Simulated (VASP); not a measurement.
# Au(111), layer by layer

A slab of 7 layers with Au(111) faces, relaxed. Computed with PBE in VASP (a plane-wave cutoff of 320 eV and 12 × 12 × 1 k-points). The curves give the density of states an atom of a layer. Energies come in steps of 0.2 eV.

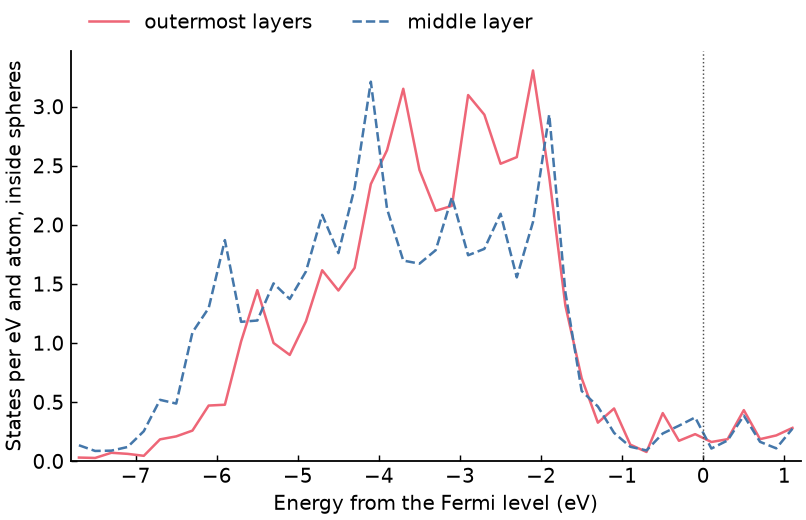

The filled d states are spread less widely at the surface: their standard deviation is 1.2 eV there and 1.4 eV in the middle. Atoms with fewer neighbours have narrower bands, which is what this shows. The centre of the filled d band lies 0.5 eV higher in the outermost layers. The clean Au(111) surface reconstructs in reality, which this small cell leaves out. Spin–orbit coupling is left out.

Run time: 36 s on 4 MPI ranks of Intel Xeon Platinum 8488C (Sapphire Rapids), shared host (VASP, SCF, PBE, Au, 7 atoms, k-mesh 12×12×1, cutoff 320 eV).
